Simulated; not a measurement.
## Single-point calculation of TlV

TlV (P6₃/mmc, 4 atoms in the cell), computed with DFT PBE, scalar-relativistic, plane waves, PAW, spin-polarised.

The structure was made by swapping elements on the sites of another compound; it need not be a known phase. It belongs to a series of runs on one base structure; here: nickel arsenide type (P6_3/mmc, No. 194). Figures and captions count atoms from 1; the log counts them from 0 in places.

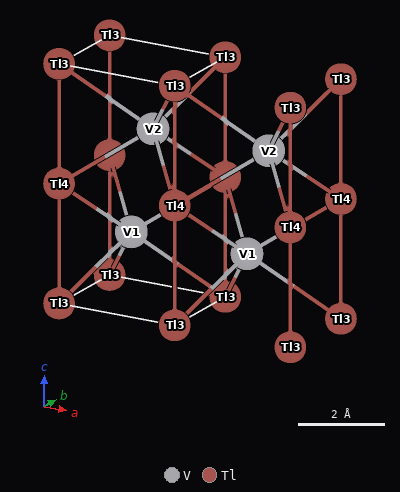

Figure 1. The structure (ball-and-stick view of the cell of the calculation, repeated 2 × 1 × 1, seen slightly off an axis; atoms are numbered from 1 in the order of the input). Near neighbours in the crystal (not all of them lie inside the picture): V has 6 Tl at 2.70 Å; Tl has 2 Tl at 2.84 Å and 6 V at 2.70 Å.

## Input
```yaml
crystal:
  lattice:
    - [3.9702761548, 0.0, 0.0]
    - [-1.9851380774, 3.4383600101, 0.0]
    - [0.0, 0.0, 5.671823554]
  atoms:
    - { symbol: V, position: [0.3333333333, 0.6666666667, 0.25], spin: 2.0 }
    - { symbol: V, position: [0.6666666667, 0.3333333333, 0.75], spin: 2.0 }
    - { symbol: Tl, position: [0.0, 0.0, 0.0] }
    - { symbol: Tl, position: [0.0, 0.0, 0.5] }
basis:
  ecutwfc: 420
kpoints:
  mp_grid: { grid: [6, 6, 4] }
hamiltonian:
  xc: pbe
scf:
  occupations: { method: gaussian, width: 0.1 }
  lower_state_search: "off"
output:
  forces: true
  stress: true
  eigenvalues: true
  populations: true
magnetization:
  spin_polarized: true
```

Hardware: 1 thread of Intel Xeon (Sapphire Rapids), 176 GiB of memory available, shared host.

Command:
```bash
dft run input.yaml --threads 1 --pin off --max-ram 2560MiB --backend cpu --events-out ev --progress --plain --runs-dir out
```

## Log
```
Engine: dft, x86_64-unknown-linux-gnu
Pseudopotentials: kind: paw
Pseudopotential: V, paw, valence charge 13, recommended cutoff 420 eV (normal), V.paw
Pseudopotential: Tl, paw, valence charge 13, recommended cutoff 420 eV (normal), Tl.paw
Functional definition: PBE
  parameter kappa = 0.804
  parameter beta = 0.06672455060314922
  exchange = pbe_x(kappa = kappa, mu = beta*pi^2/3)
  correlation = pbe_c(beta = beta)
Crystal: 4 atoms, lattice volume = 77.427 Å³
Basis set: ecut = 420 eV, 1543 PW (Γ), exchange–correlation on 54×54×80 points (8 copies of the dense FFT grid, shifted against one another)
Bands: 34, of which v1, the nominal top of the filled ones, is band 26 counted from 1 (25 counted from 0)
Symmetry: 24 space group operations
Space group: P63/mmc (ITA 194), of the structure as read, at distance tolerance 4.3e-5 Å
Magnetic group: BNS 194.263 (UNI 1493), of the structure as read, at distance tolerance 4.3e-5 Å
k-points: 21 of 144
Non-local potential: V, projectors of the file, l = 0: 3, l = 1: 2, l = 2: 3, l = 3: 1
Non-local potential: Tl, projectors of the file, l = 0: 2, l = 1: 2, l = 2: 2, l = 3: 1
PAW form: soft (Blöchl's): semilocal exchange-correlation on the pseudo side does not see the compensation charge
PAW one-centre angular grid: V, 590 points (default); XC on 64 Gauss nodes
PAW one-centre angular grid: Tl, 590 points (default); XC on 64 Gauss nodes
Initial density: superposition of atomic densities (chi_scale 0.1, normalization cell)
Starting moments: Σ|m| = 4 μB on 2 of 4 sites
Initial wavefunctions: pseudopotential atomic-orbital guess
Functional: x = pbe(κ = 0.804, μ = 0.2195149727645171), c = pbe(β = 0.06672455060314922)
SCF iter   1: F=—  HF=-28708.578543 eV  |F-HF|=—  |Δ(HF+E_count)|=         —  Δρ=3.40e-2 (↑2.48e-2 ↓3.40e-2)  dr2=3.09e0  dr2_m=1.53e-1  M=3.969 μB ∫|m|=4.059 μB  β_m=1.00  ethr=3.10e-3  ⟨swp⟩=5.8  Hψ=5071  notcnv=0
preconditioner: auto → Kerker (q_TF=auto, 2.553 Å⁻¹)  [metal: Δε(μ)=0.003 eV  Ē_g=8.792 eV  σ=0.100 eV  W_gap=0.01  n_scr=22 (ndim 8)  ℏωp=25.3 eV  f_vac=0.000  D(μ)=9.16/eV (n_scr^D=122)]
spin=Collinear: Kerker preconditioning applied to the charge; magnetization (m = ρ↑ − ρ↓) channel mixes plain (no charge-response kernel on spin).
SCF iter   2: F=—  HF=-28708.415050 eV  |F-HF|=—  |Δ(HF+E_count)|=   1.63e-1  Δρ=1.49e-2 (↑1.44e-2 ↓1.49e-2)  dr2=7.15e-1  dr2_m=2.66e-2  M=3.724 μB ∫|m|=3.890 μB  β_m=0.30  ethr=3.10e-3  ⟨swp⟩=2.5  Hψ=2572  notcnv=0  defer=57
SCF iter   3: F=—  HF=-28708.267439 eV  |F-HF|=—  |Δ(HF+E_count)|=   1.48e-1  Δρ=1.26e-2 (↑1.26e-2 ↓9.59e-3)  dr2=1.64e-1  dr2_m=4.65e-2  M=3.545 μB ∫|m|=3.724 μB  β_m=0.30  ethr=1.38e-3  ⟨swp⟩=2.3  Hψ=2306  notcnv=0  defer=57
SCF iter   4: F=—  HF=-28708.250741 eV  |F-HF|=—  |Δ(HF+E_count)|=   1.67e-2  Δρ=7.67e-3 (↑7.67e-3 ↓7.51e-3)  dr2=1.42e-2  dr2_m=3.44e-2  M=3.466 μB ∫|m|=3.652 μB  β_m=0.30  ethr=3.16e-4  ⟨swp⟩=2.0  Hψ=2546  notcnv=0  defer=59
SCF iter   5: F=—  HF=-28708.261155 eV  |F-HF|=—  |Δ(HF+E_count)|=   1.04e-2  Δρ=7.63e-3 (↑7.63e-3 ↓6.48e-3)  dr2=4.61e-3  dr2_m=3.45e-2  M=3.372 μB ∫|m|=3.565 μB  β_m=0.30  ethr=2.73e-5  ⟨swp⟩=2.6  Hψ=2184  notcnv=0  defer=57
SCF iter   6: F=—  HF=-28708.268287 eV  |F-HF|=—  |Δ(HF+E_count)|=   7.13e-3  Δρ=6.32e-3 (↑6.32e-3 ↓5.86e-3)  dr2=1.00e-3  dr2_m=2.61e-2  M=3.321 μB ∫|m|=3.515 μB  β_m=0.30  ethr=8.86e-6  ⟨swp⟩=2.0  Hψ=1982  notcnv=0  defer=57
SCF iter   7: F=—  HF=-28708.274469 eV  |F-HF|=—  |Δ(HF+E_count)|=   6.18e-3  Δρ=5.50e-3 (↑4.06e-3 ↓5.50e-3)  dr2=2.49e-3  dr2_m=1.59e-2  M=3.299 μB ∫|m|=3.492 μB  β_m=0.30  ethr=1.93e-6  ⟨swp⟩=2.0  Hψ=2488  notcnv=0  defer=57
SCF iter   8: F=—  HF=-28708.277954 eV  |F-HF|=—  |Δ(HF+E_count)|=   3.49e-3  Δρ=5.12e-3 (↑5.12e-3 ↓4.54e-3)  dr2=4.59e-4  dr2_m=1.65e-2  M=3.236 μB ∫|m|=3.431 μB  β_m=0.30  ethr=1.93e-6  ⟨swp⟩=2.1  Hψ=2201  notcnv=0  defer=57
SCF iter   9: F=—  HF=-28708.281304 eV  |F-HF|=—  |Δ(HF+E_count)|=   3.35e-3  Δρ=4.21e-3 (↑3.49e-3 ↓4.21e-3)  dr2=5.02e-4  dr2_m=1.05e-2  M=3.216 μB ∫|m|=3.409 μB  β_m=0.30  ethr=8.82e-7  ⟨swp⟩=2.0  Hψ=2432  notcnv=0  defer=57
SCF iter  10: F=—  HF=-28708.283584 eV  |F-HF|=—  |Δ(HF+E_count)|=   2.28e-3  Δρ=3.70e-3 (↑3.70e-3 ↓3.54e-3)  dr2=3.40e-5  dr2_m=9.30e-3  M=3.178 μB ∫|m|=3.371 μB  β_m=0.30  ethr=8.82e-7  ⟨swp⟩=1.9  Hψ=1687  notcnv=0  defer=57
SCF iter  11: F=—  HF=-28708.285495 eV  |F-HF|=—  |Δ(HF+E_count)|=   1.91e-3  Δρ=3.49e-3 (↑3.49e-3 ↓3.02e-3)  dr2=2.22e-4  dr2_m=7.50e-3  M=3.148 μB ∫|m|=3.341 μB  β_m=0.30  ethr=6.53e-8  ⟨swp⟩=2.1  Hψ=2516  notcnv=0  defer=57
SCF iter  12: F=—  HF=-28708.286907 eV  |F-HF|=—  |Δ(HF+E_count)|=   1.41e-3  Δρ=2.88e-3 (↑2.88e-3 ↓2.66e-3)  dr2=5.63e-5  dr2_m=5.43e-3  M=3.128 μB ∫|m|=3.319 μB  β_m=0.30  ethr=6.53e-8  ⟨swp⟩=2.1  Hψ=2462  notcnv=0  defer=57
SCF iter  13: F=—  HF=-28708.287966 eV  |F-HF|=—  |Δ(HF+E_count)|=   1.06e-3  Δρ=2.52e-3 (↑2.52e-3 ↓2.30e-3)  dr2=6.17e-5  dr2_m=4.12e-3  M=3.110 μB ∫|m|=3.299 μB  β_m=0.30  ethr=6.53e-8  ⟨swp⟩=2.0  Hψ=2343  notcnv=0  defer=57
Mixer restart at iter 13: flushing history
spin-set hold released at iteration 13 (site moments contracting): the magnetisation degrees of freedom join the quasi-Newton model from the next iteration; the mixer history was flushed
SCF iter  14: F=—  HF=-28708.288765 eV  |F-HF|=—  |Δ(HF+E_count)|=   7.99e-4  Δρ=2.22e-3 (↑2.22e-3 ↓1.98e-3)  dr2=7.37e-5  dr2_m=3.12e-3  M=3.093 μB ∫|m|=3.282 μB  β_m=0.34  ethr=6.53e-8  ⟨swp⟩=2.0  Hψ=2361  notcnv=0  defer=55
SCF iter  15: F=—  HF=-28708.290574 eV  |F-HF|=—  |Δ(HF+E_count)|=   1.81e-3  Δρ=9.94e-4 (↑9.76e-4 ↓9.94e-4)  dr2=6.40e-6  dr2_m=6.86e-4  M=3.042 μB ∫|m|=3.224 μB  β_m=0.55  ethr=6.53e-8  ⟨swp⟩=2.5  Hψ=2592  notcnv=0  defer=55
SCF iter  16: F=—  HF=-28708.291126 eV  |F-HF|=—  |Δ(HF+E_count)|=   5.52e-4  Δρ=1.96e-4 (↑1.96e-4 ↓1.36e-4)  dr2=6.95e-6  dr2_m=1.84e-5  M=2.993 μB ∫|m|=3.170 μB  β_m=0.62  ethr=1.23e-8  ⟨swp⟩=3.0  Hψ=2840  notcnv=0  defer=55
SCF iter  17: F=—  HF=-28708.291138 eV  |F-HF|=—  |Δ(HF+E_count)|=   1.20e-5  Δρ=7.12e-5 (↑7.12e-5 ↓5.51e-5)  dr2=1.81e-6  dr2_m=1.96e-6  M=2.987 μB ∫|m|=3.162 μB  β_m=0.81  ethr=1.23e-8  ⟨swp⟩=2.0  Hψ=2491  notcnv=0  defer=55
SCF iter  18: F=—  HF=-28708.291142 eV  |F-HF|=—  |Δ(HF+E_count)|=   3.71e-6  Δρ=3.07e-5 (↑3.07e-5 ↓1.97e-5)  dr2=6.15e-7  dr2_m=2.56e-7  M=2.984 μB ∫|m|=3.158 μB  β_m=0.91  ethr=3.48e-9  ⟨swp⟩=2.0  Hψ=2323  notcnv=0  defer=55
iter 19 did not close the SCF: its close was put off for a magnetic moment that had not settled (scf_convergence_deferred on its scf_iter line)
SCF iter  19: F=-28708.291142 eV  HF=-28708.291142 eV  |F-HF|=2.38e-8  |Δ(HF+E_count)|=   3.88e-7  Δρ=8.95e-6 (↑8.95e-6 ↓3.56e-6)  dr2=3.82e-8  dr2_m=9.82e-9  M=2.985 μB ∫|m|=3.159 μB  β_m=0.87  ethr=1.92e-10  ⟨swp⟩=5.0  Hψ=5989  notcnv=0
SCF iter  20: F=-28708.291142 eV  HF=-28708.291142 eV  |F-HF|=3.64e-11  |Δ(HF+E_count)|=  7.17e-10  Δρ=4.84e-6 (↑4.84e-6 ↓9.72e-7)  dr2=7.65e-9  dr2_m=3.93e-9  M=2.985 μB ∫|m|=3.159 μB  ethr=7.34e-11  ⟨swp⟩=1.5  Hψ=4096  notcnv=0
SCF 1 converged in 20 iterations: F = -28708.291142 eV  dr2 = 7.65e-9
  greatest PAW one-centre occupation: 0.999 electrons in one spin orbital (limit 2), on the V atom at site 1 (counted from 0), in its partial waves of l = 0
```

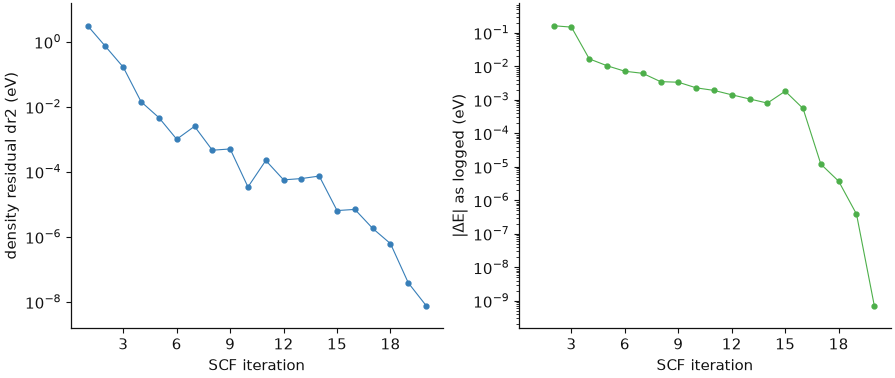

Figure 2. Convergence of the self-consistent field: density residual dr2 and size of the energy change against the SCF iteration. The residual falls unevenly and jumps up by a factor of two or more 2 times on the way down.

```
SCF converged after 20 iterations
Magnetization: 2.9850 μB (27.4925 up, 24.5075 down)
Absolute magnetization: 3.1607 μB (∫|ρ↑−ρ↓|, with the PAW one-centre terms)
Spin contamination: 0.0653 ħ² per cell (⟨S²⟩ above its minimum at these occupations)
Per-site moments (μB) at R_I (Å): [(1.358905586797223, 1.111835817926997), (1.358905586797223, 1.1118358179269967), (-0.007796948227320378, 1.1118358179269967), (-0.00779694822732059, 1.111835817926997)]
Free energy (F): -28708.291142 eV
Harris-Foulkes:  -28708.291142 eV  (|F-HF|=3.64e-11)
Internal energy: -28708.254900 eV  (E = F + TS)
E sigma→0 (E₀):  -28708.273021 eV
Entropy (-TS):   -0.036242 eV (-9.060 meV/atom)
Fermi energy:    13.774374 eV
--- Per-component energies (eV) ---
  E_band       = -274.231130
  E_kinetic    = 1348.451317
  E_local      = -3848.603226  (includes V_loc(G=0)·N_el)
  E_nonlocal   = 550.248708
  E_hartree    = 1623.038028
  E_xc         = -721.807158
  E_vxc        = -615.274250  (∫ρ·V_xc dr)
  E_paw        = -22562.991296  (= ΣΔE_a)
  E_vpaw       = -955.131756  (= ΣTr[D̂ρ^β])
  E_aug_tail   = 0.000623  (compensation charges beyond the density's cutoff)
  E_ewald      = -5096.591897
  E_smearing   = -0.036242  (= −TS)
  E_closure    = 0.000000  (closes the sum)
  Σ components = -28708.291142   (vs F -28708.291142, Δ=0.00e0)
--- Forces (eV/Å), atoms counted from 1 ---
  atom   1  V      0.00000000     0.00000000     0.00000000
  atom   2  V      0.00000000    -0.00000000    -0.00000000
  atom   3  Tl    -0.00000000     0.00000000    -0.00000000
  atom   4  Tl    -0.00000000    -0.00000000     0.00000000
  max |Σ_I F_I| component: 7.36e-30 eV/Å
--- Stress (GPa, compression-positive) ---
       13.336342      -0.000000      -0.000000
       -0.000000      13.336342       0.000000
       -0.000000       0.000000      18.579842
  P = ⅓ Tr σ = 15.0842 GPa (150.842 kbar)
--- Band table (eV; the first three rows and the last of 42) ---
  k-point 0 ↑: bands = ["-50.9374", "-50.9340", "-24.8629", "-24.8629", "-24.8513", "-24.8513", "-24.7664", "-24.7301", "0.8469", "1.5413", "1.5413", "2.0602", "2.0602", "2.0953", "2.0953", "2.5627", "2.5627", "2.6901", "3.6198", "8.8452", "9.2912", "12.0653", "12.0653", "13.5390", "13.6556", "13.6556", "13.6892", "13.6892", "13.9705", "13.9705", "14.5778", "19.3197", "19.3197", "20.0331"]
  k-point 1 ↑: bands = ["-50.9369", "-50.9345", "-24.8612", "-24.8612", "-24.8530", "-24.8530", "-24.7611", "-24.7354", "1.1482", "1.6614", "1.6614", "2.0454", "2.0454", "2.1051", "2.1051", "2.4160", "2.4160", "2.4651", "3.8893", "6.5747", "11.5349", "12.2350", "12.2350", "13.1474", "13.1474", "13.3929", "14.0671", "14.0671", "14.0834", "14.0834", "15.3334", "19.4308", "19.4308", "19.8906"]
  k-point 2 ↑: bands = ["-50.9357", "-50.9357", "-24.8571", "-24.8571", "-24.8571", "-24.8571", "-24.7483", "-24.7483", "1.8488", "1.8488", "1.9302", "1.9302", "1.9302", "1.9302", "2.1680", "2.1680", "2.1680", "2.1680", "4.8061", "4.8061", "12.6414", "12.6414", "12.6414", "12.6414", "12.8709", "12.8709", "14.2034", "14.2034", "14.2034", "14.2034", "17.8250", "17.8250", "19.8825", "19.8825"]
  k-point 20 ↓: bands = ["-49.5502", "-49.5502", "-23.5110", "-23.5110", "-23.5107", "-23.5107", "-23.3405", "-23.3405", "1.8915", "1.8915", "1.9445", "1.9445", "1.9986", "1.9986", "2.2060", "2.2060", "2.2602", "2.2602", "6.8232", "6.8232", "11.4262", "11.4262", "12.3270", "12.3270", "14.0569", "14.0569", "15.1129", "15.1129", "15.3726", "15.3726", "16.0847", "16.0847", "16.4355", "16.4355"]
--- Löwdin populations: 4 sites ---
  site symbol       q [e]    m [muB]
     0      V     12.2561     1.6103
     1      V     12.2561     1.6103
     2     Tl     13.6752    -0.1309
     3     Tl     13.6752    -0.1309
  spilling = 0.002642 (of n_electrons = 52.000000)
```

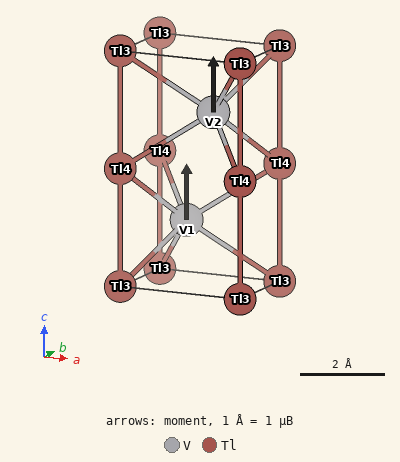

Figure 3. Magnetic moments of the sites as black arrows (ball-and-stick view of the cell of the calculation, seen slightly off an axis; atoms are numbered from 1 in the order of the input); small moments hardly show. The run is collinear, so the axis drawn is arbitrary. Site moments: V1, V2 (1.36 μB). They are counted near the atoms and needn't add up to the moment of the cell.

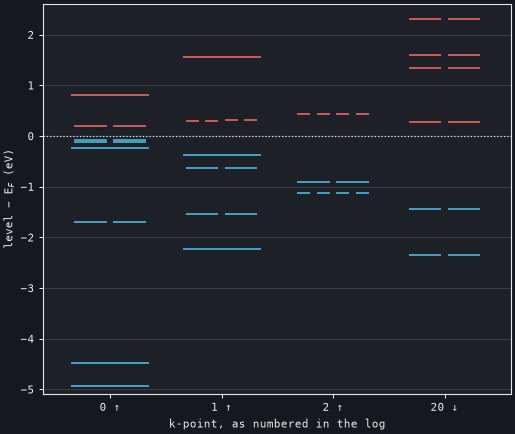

Figure 4. Kohn–Sham levels near the Fermi level (dotted) at the few k-points that the log prints; levels within 0.02 eV of each other stand side by side. The system is metallic on the full mesh.

## Key numbers

- outcome: converged
- space group (tolerance 0.01 Å): P6₃/mmc (194)
- electrons treated: 52
- free energy: −28708.2911 eV
- Fermi energy: 13.774 eV
- gap on the k-point mesh: none (metallic)
- net moment of the cell: 2.99 μB
- integrated absolute moment: 3.16 μB
- pressure: 15.08 GPa
- largest force (length of the vector): under 0.001 eV/Å
- wall time: 13 s
- peak memory: 0.44 GiB

## Notes

Spin–orbit coupling is left out, which matters for Tl. The cell is under a pressure of 15.1 GPa at this level, so it is not at its equilibrium volume.
